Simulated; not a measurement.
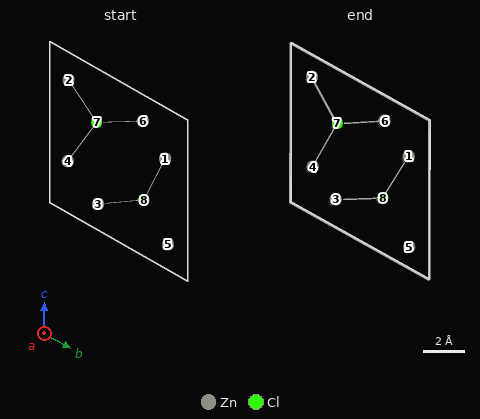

The structure of a crystal of Zn₃Cl (built on the Ni3Sn (D0_19)_194 type) (coarse preliminary run) before (left) and after (right) a relaxation, at one scale.

The picture is a ball-and-stick view of the cell of the calculation, seen along the a axis.

Theory: DFT PBE, scalar-relativistic, plane waves, PAW. (plane-wave cutoff 420 eV; k-point mesh 8 × 6 × 6; occupations gaussian; smearing width 0.1 eV; no spin polarisation; cell and atoms relaxed; force threshold 0.015 eV/Å; at most 120 steps)

Summarise the run.

The run was cut off at its time limit before the relaxation converged, so the last structure is only a point on the way. The largest moves relative to the cell, 0.34 Å, are those of Zn3 and Zn4. Zn4 goes along [−1 1 −1]. Largest moves by element: Zn 0.34 Å, Cl 0.31 Å. The volume changes by +2.6 %, with a 2.987 → 3.082 Å (+3.2 %), b 7.892 → 7.894 Å (0.0 %), c 8.010 → 7.915 Å (−1.2 %), α 119.7° → 119.0°, β 90.7° → 89.1°, γ 89.5° → 88.5°. Some distances before and after: Zn6–Cl7 2.849 → 3.112 Å, Zn4–Zn5 2.388 → 2.568 Å, Zn4–Zn5 (another image) 2.430 → 2.598 Å, Zn1–Cl8 2.770 → 2.923 Å. Among the angles between lasting bonds that change: Zn1–Cl8–Zn3 99.5° → 103.9°. The space group stays P1 (No. 1). Over 2 geometry steps the energy falls by 66.5 meV per atom. Largest force component: 1.2 eV/Å at the start, 0.53 eV/Å at the end. The pressure goes from 2.14 to 0.18 GPa. Cost: 11 min on 1 thread of Intel(R) Xeon(R) Platinum 8259CL CPU @ 2.50GHz (Skylake/Cascade Lake) (shared host), peak memory 1.1 GiB.
